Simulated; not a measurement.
## Single-point calculation, with input and output: Be₂RuAu₂

The run: single-point calculation of Be₂RuAu₂ (I4/mmm, 5 atoms in the cell). Method and program: DFT PBE, scalar-relativistic, plane waves, PAW, no spin polarisation.

The structure was built on a prototype by a generator; it need not be a known phase. It belongs to a series of runs on one base structure; here: ThCr2Si2 type (I4/mmm, No. 139). Figures and captions count atoms from 1; the log counts them from 0 in places.

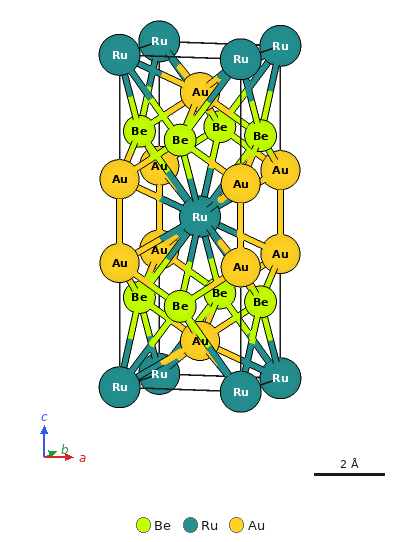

The structure as given in the input (ball-and-stick view of the cell 2 times as large as that of the calculation, set on its symmetry axes, seen slightly off an axis). An atom can appear more than once, as a periodic image.

## Input
```yaml
crystal:
  lattice:
    - [-1.8236663137, 1.8236663137, 4.7848670606]
    - [1.8236663137, -1.8236663137, 4.7848670606]
    - [1.8236663137, 1.8236663137, -4.7848670606]
  atoms:
    - { symbol: Be, position: [0.25, 0.75, 0.5] }
    - { symbol: Be, position: [0.75, 0.25, 0.5] }
    - { symbol: Ru, position: [0.0, 0.0, 0.0] }
    - { symbol: Au, position: [0.626, 0.626, 0.0] }
    - { symbol: Au, position: [0.374, 0.374, 0.0] }
basis:
  ecutwfc: 420
kpoints:
  mp_grid: { grid: [8, 8, 8] }
hamiltonian:
  xc: pbe
scf:
  occupations: { method: gaussian, width: 0.1 }
  lower_state_search: "off"
output:
  forces: true
  stress: true
  eigenvalues: true
```

Launched with:
```bash
dft run input.yaml --threads 1 --pin off --max-ram 2560MiB --backend cpu --events-out ev --progress --plain --runs-dir out
```

## Log
```
basis.fft_grid_basis auto: the FFT boxes are laid along the combinations [[1, 0, 1], [0, 1, 1], [0, 0, 1]] of the cell's own vectors, 3.647, 3.647 and 5.436 Å long. The dense box has 25×25×40 points. Along the cell's own vectors, as sized, it would have 40×40×40, 2.56 times as many. Of the 16 symmetry operations that the crystal satisfies within crystal.symmetry.tolerance (time reversal apart; of a slab, those that keep its plane) the dense box along the cell's own vectors carries 16, and the one as laid loses 12 of those. basis.fft_grid_basis: typed keeps the cell's own vectors: state it where this run's energies or levels are differenced outside the engine with another run's, or held beside a run that keeps those vectors.
Engine: dft, aarch64-unknown-linux-gnu
Pseudopotentials: kind: paw
Pseudopotential: Be, paw, valence charge 2, recommended cutoff 420 eV (normal), Be.paw
Pseudopotential: Ru, paw, valence charge 16, recommended cutoff 420 eV (normal), Ru.paw
Pseudopotential: Au, paw, valence charge 19, recommended cutoff 420 eV (normal), Au.paw
Functional definition: PBE
  parameter kappa = 0.804
  parameter beta = 0.06672455060314922
  exchange = pbe_x(kappa = kappa, mu = beta*pi^2/3)
  correlation = pbe_c(beta = beta)
Crystal: 5 atoms, lattice volume = 63.653 Å³
Basis set: ecut = 420 eV, 1251 PW (Γ), FFT grids on a1+a3, a2+a3, a3, exchange–correlation on 50×50×80 points (8 copies of the dense FFT grid, shifted against one another)
Bands: 35, of which v1, the nominal top of the filled ones, is band 29 counted from 1 (28 counted from 0)
Symmetry: 16 space group operations
Space group: I4/mmm (ITA 139), of the structure as read, at distance tolerance 4.0e-5 Å
k-points: 59 of 512
Non-local potential: Be, projectors of the file, l = 0: 2, l = 1: 2, l = 2: 1
Non-local potential: Ru, projectors of the file, l = 0: 3, l = 1: 2, l = 2: 2, l = 3: 1
Non-local potential: Au, projectors of the file, l = 0: 3, l = 1: 2, l = 2: 2, l = 3: 1
PAW form: soft (Blöchl's): semilocal exchange-correlation on the pseudo side does not see the compensation charge
PAW one-centre angular grid: Be, 110 points (default); XC on 64 Gauss nodes
PAW one-centre angular grid: Ru, 590 points (default); XC on 64 Gauss nodes
PAW one-centre angular grid: Au, 590 points (default); XC on 64 Gauss nodes
Initial density: superposition of atomic densities (neutral atoms: chi_scale 0, normalization atom), corrected by the library's trained network
Initial wavefunctions: pseudopotential atomic-orbital guess
Functional: x = pbe(κ = 0.804, μ = 0.2195149727645171), c = pbe(β = 0.06672455060314922)
SCF iter   1: F=—  HF=-32360.286394 eV  |F-HF|=—  |Δ(HF+E_count)|=         —  Δρ=8.41e-3  dr2=2.63e-2  ethr=1.77e-3  ⟨swp⟩=6.2  Hψ=8456  notcnv=0
preconditioner: auto → Kerker (q_TF=auto, 2.686 Å⁻¹)  [metal: Δε(μ)=0.017 eV  Ē_g=8.362 eV  σ=0.100 eV  W_gap=0.10  n_scr=24 (ndim 8)  ℏωp=27.1 eV  f_vac=0.000  D(μ)=4.62/eV (n_scr^D=44)]
SCF iter   2: F=—  HF=-32360.286254 eV  |F-HF|=—  |Δ(HF+E_count)|=   1.40e-4  Δρ=4.31e-3  dr2=4.42e-3  ethr=4.53e-5  ⟨swp⟩=1.0  Hψ=2537  notcnv=0  defer=1
SCF iter   3: F=—  HF=-32360.286532 eV  |F-HF|=—  |Δ(HF+E_count)|=   2.77e-4  Δρ=8.49e-4  dr2=3.69e-4  ethr=7.62e-6  ⟨swp⟩=1.3  Hψ=2424  notcnv=0  defer=1
SCF iter   4: F=—  HF=-32360.286533 eV  |F-HF|=—  |Δ(HF+E_count)|=   1.32e-6  Δρ=2.21e-4  dr2=3.00e-5  ethr=6.37e-7  ⟨swp⟩=1.6  Hψ=2553  notcnv=0  defer=1
SCF iter   5: F=—  HF=-32360.286565 eV  |F-HF|=—  |Δ(HF+E_count)|=   3.22e-5  Δρ=9.50e-5  dr2=2.71e-6  ethr=5.17e-8  ⟨swp⟩=2.4  Hψ=3457  notcnv=0  defer=1
SCF iter   6: F=—  HF=-32360.286565 eV  |F-HF|=—  |Δ(HF+E_count)|=   2.90e-7  Δρ=1.93e-5  dr2=3.07e-7  ethr=4.68e-9  ⟨swp⟩=1.4  Hψ=2109  notcnv=0  defer=1
SCF iter   7: F=-32360.286565 eV  HF=-32360.286565 eV  |F-HF|=1.56e-8  |Δ(HF+E_count)|=   4.52e-9  Δρ=4.60e-6  dr2=2.24e-8  ethr=1.72e-10  ⟨swp⟩=7.0  Hψ=7991  notcnv=0
SCF 1 converged in 7 iterations: F = -32360.286565 eV  dr2 = 2.24e-8
  greatest PAW one-centre occupation: 1.000 electrons in one spin orbital (limit 2), on the Au atom at site 4 (counted from 0), in its partial waves of l = 0
```

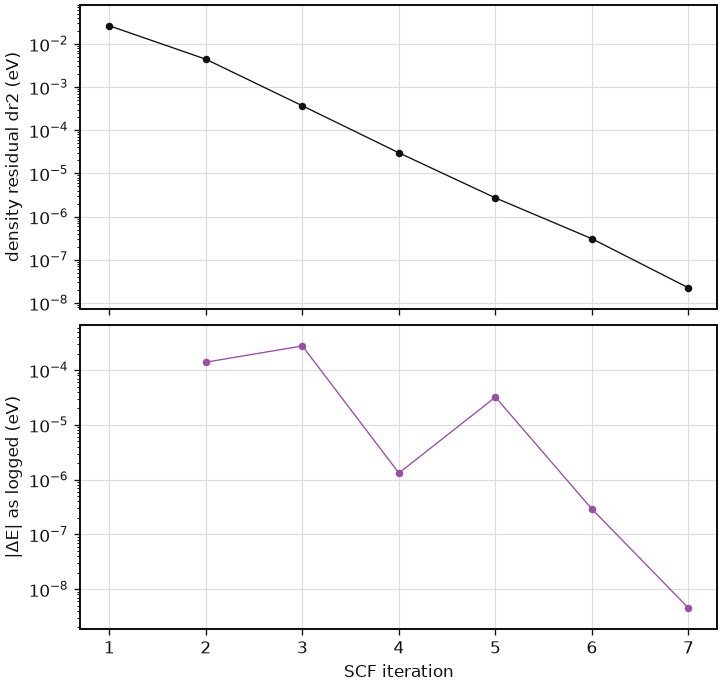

Convergence of the self-consistent field: density residual dr2 and size of the energy change against the SCF iteration. The residual falls at every step.

```
SCF converged after 7 iterations
Free energy (F): -32360.286565 eV
Harris-Foulkes:  -32360.286565 eV  (|F-HF|=1.56e-8)
Internal energy: -32360.263121 eV  (E = F + TS)
E sigma→0 (E₀):  -32360.274843 eV
Entropy (-TS):   -0.023444 eV (-4.689 meV/atom)
Fermi energy:    18.178239 eV
--- Per-component energies (eV) ---
  E_band       = -624.258849
  E_kinetic    = 1775.733663
  E_local      = -5816.260704  (includes V_loc(G=0)·N_el)
  E_nonlocal   = 497.906938
  E_hartree    = 2351.021721
  E_xc         = -690.369917
  E_vxc        = -837.078739  (∫ρ·V_xc dr)
  E_paw        = -22992.397114  (= ΣΔE_a)
  E_vpaw       = -946.611870  (= ΣTr[D̂ρ^β])
  E_aug_tail   = 0.002476  (compensation charges beyond the density's cutoff)
  E_ewald      = -7485.900184
  E_smearing   = -0.023444  (= −TS)
  E_closure    = -0.000000  (closes the sum)
  Σ components = -32360.286565   (vs F -32360.286565, Δ=0.00e0)
--- Forces (eV/Å), atoms counted from 1 ---
  atom   1  Be     0.00000000    -0.00000000     0.00000000
  atom   2  Be     0.00000000    -0.00000000     0.00000000
  atom   3  Ru     0.00000000     0.00000000    -0.00000000
  atom   4  Au     0.00000000     0.00000000     1.27647998
  atom   5  Au     0.00000000     0.00000000    -1.27647998
  max |Σ_I F_I| component: 2.22e-16 eV/Å
--- Stress (GPa, compression-positive) ---
       19.353724       0.000000       0.000000
        0.000000      19.353724       0.000000
        0.000000       0.000000      35.966717
  P = ⅓ Tr σ = 24.8914 GPa (248.914 kbar)
--- Band table (eV; the first three rows and the last of 59) ---
  k-point 0: bands = ["-88.5320", "-88.5048", "-53.8382", "-40.2459", "-39.9554", "-39.9554", "-39.9199", "-39.9199", "-39.8335", "-23.8681", "-23.8681", "-23.8368", "7.9035", "11.0974", "11.3127", "11.4895", "11.7827", "12.0027", "12.0027", "12.2119", "12.2119", "12.3488", "13.5556", "14.6055", "16.6137", "16.6137", "17.2085", "17.7478", "18.2552", "19.6097", "22.4058", "22.4058", "23.9393", "23.9393", "24.6045"]
  k-point 1: bands = ["-88.5320", "-88.5048", "-53.8380", "-40.2454", "-39.9567", "-39.9562", "-39.9206", "-39.9199", "-39.8341", "-23.8716", "-23.8708", "-23.8360", "8.2453", "11.2559", "11.3557", "11.5920", "11.6929", "11.7310", "12.0317", "12.1074", "12.3712", "12.3723", "13.4331", "15.1029", "16.5512", "16.6203", "17.1739", "17.9706", "18.2725", "19.6277", "20.8249", "22.2046", "22.6591", "22.6682", "25.7591"]
  k-point 2: bands = ["-88.5319", "-88.5048", "-53.8374", "-40.2440", "-39.9601", "-39.9580", "-39.9223", "-39.9198", "-39.8356", "-23.8788", "-23.8773", "-23.8346", "9.0548", "11.0624", "11.5747", "11.5818", "11.7225", "11.7691", "12.2241", "12.3319", "12.4620", "12.6956", "13.5547", "15.3985", "16.2656", "16.2740", "17.1090", "17.2518", "18.4691", "19.8344", "19.9281", "20.6337", "21.6111", "21.7797", "24.3632"]
  k-point 58: bands = ["-88.5317", "-88.5051", "-53.8382", "-40.2376", "-39.9606", "-39.9606", "-39.9147", "-39.9147", "-39.8422", "-23.8681", "-23.8681", "-23.8371", "9.3611", "10.0161", "10.6689", "10.9239", "11.0092", "11.0092", "12.0222", "12.6664", "13.1481", "13.8419", "13.8419", "14.1981", "17.0900", "17.0900", "17.0957", "17.1546", "18.3421", "18.6062", "18.6062", "22.7888", "26.4532", "26.8967", "27.0038"]
```

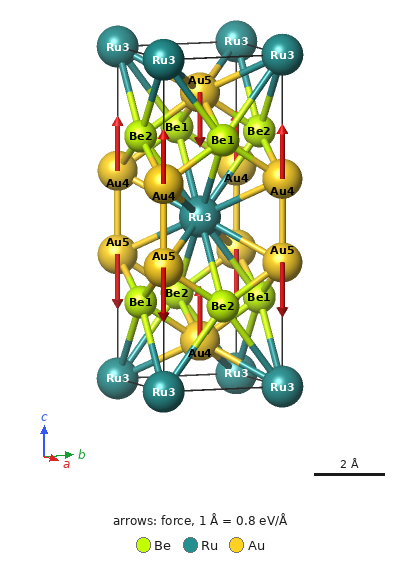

Forces on the atoms as red arrows (ball-and-stick view of the cell 2 times as large as that of the calculation, set on its symmetry axes, seen slightly off an axis; atoms are numbered from 1 in the order of the input). The largest act on Au4, Au5 (1.28 eV/Å). The geometry is not a stationary point of this energy.

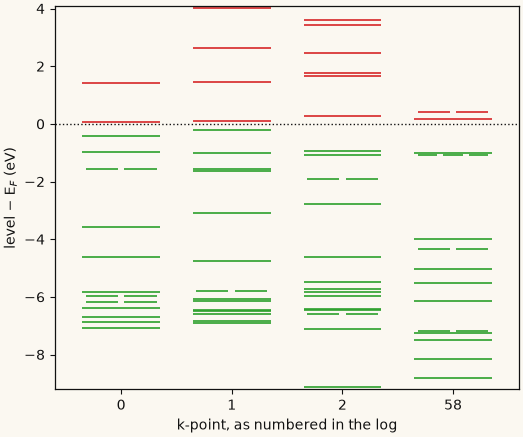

Kohn–Sham levels near the Fermi level (dotted) at the few k-points that the log prints; levels within 0.02 eV of each other stand side by side. The system is metallic on the full mesh.

## Results in brief

```tsv
quantity	value
outcome	converged
space group (tolerance 0.01 Å)	I4/mmm (139)
electrons treated	58
free energy	−32360.2866 eV
Fermi energy	18.178 eV
gap on the k-point mesh	none (metallic)
pressure	24.89 GPa
largest force (length of the vector)	1.276 eV/Å
hardware	1 thread of Arm Neoverse V1, 24 GiB of memory available, shared host
wall time	6.1 s
peak memory	0.39 GiB
```

## Notes

Spin–orbit coupling is left out, which matters for Au.
